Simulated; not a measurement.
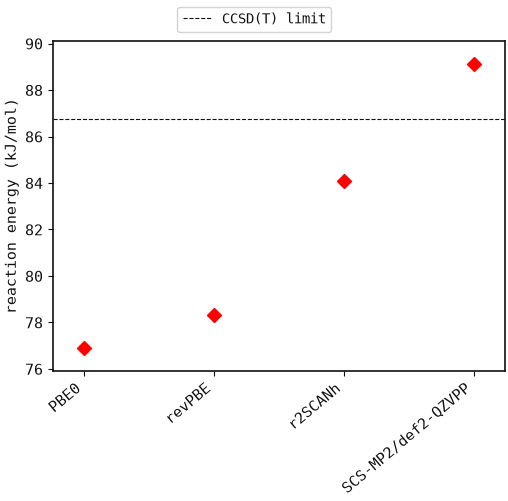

Electronic reaction energy of InICl₂ ([Cl][In]([Cl])[I]) + H₂ ([H][H]) → InHICl ([Cl][InH][I]) + HCl (Cl) (SMILES in brackets) at several levels (functionals in def2-TZVPP unless a basis is named), isolated molecules at PBE0-D4 triple-zeta geometries, minima by their frequencies, no zero-point or thermal terms. The line is frozen-core CCSD(T) at the basis limit (MP2 extrapolated from triple and quadruple zeta, plus CCSD(T) less MP2 in a smaller set). The distance of SCS-MP2/def2-QZVPP to the limit includes basis error. Core potentials past Kr. The limit lies 6.4 kJ/mol from CCSD(T)/def2-TZVPP, so the line itself is uncertain by a part of that.

Which level comes closest to the line (CCSD(T) limit), and which misses most?

Answer. Closest SCS-MP2/def2-QZVPP (89.1 kJ/mol), against 86.8 kJ/mol; farthest PBE0 (76.9 kJ/mol).

Give the values.

Answer.
```csv
level,kJ/mol,less CCSD(T) limit
PBE0,76.9,−9.9
revPBE,78.3,−8.4
r2SCANh,84.1,−2.7
SCS-MP2/def2-QZVPP,89.1,2.4
CCSD(T) limit,86.8,0.0
```

Known limits of this run: outer-core shells are correlated without core-valence functions, which makes the correlated values less sure; spin-orbit coupling is left out, and with In and I it can shift these values.
